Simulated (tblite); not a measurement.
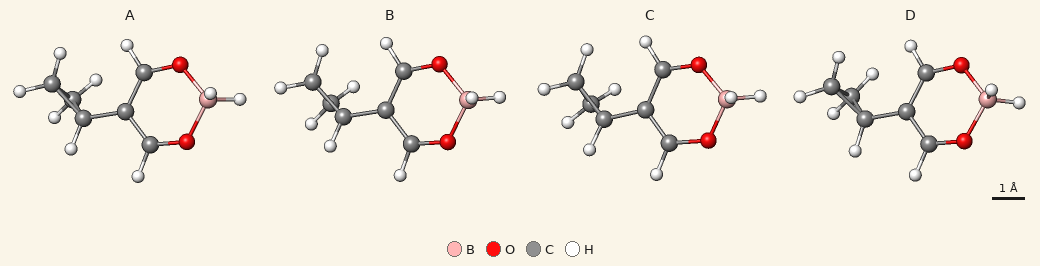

4 geometries from one relaxation of C6H9BO2, in shuffled order. Style: ball-and-stick. Shown at a tilt.

These are results of GFN2-xTB geometry optimisation, gas phase (tblite), not measurements. 

Order the frames from highest to lowest energy.

C, B, A, D. They are steps 0, 21, 54, 84, at +75.9 kJ/mol, +4.00 kJ/mol, +1.85 kJ/mol relative to the last. The largest move after the best rigid fit is that of an H atom, 0.62 Å. By element the largest moves are H 0.62 Å, C 0.34 Å, O 0.30 Å, B 0.04 Å. Near-neighbour distances that change, for instance: C–O 1.363 → 1.260 Å, B–O 1.474 → 1.542 Å, C–H 1.131 → 1.083 Å, C–C 1.349 → 1.396 Å. Bond angles that change, for instance: C–C–H 110.6° → 118.0°, C–C–C 114.6° → 121.2°, H–B–H 109.2° → 115.9°. Groups turn about C–C by about 25°. After 84 geometry steps the energy has fallen by 75.9 kJ/mol. The run took 1.6 s on 1 thread of Intel(R) Xeon(R) Processor @ 2.50GHz, with other jobs on the host.
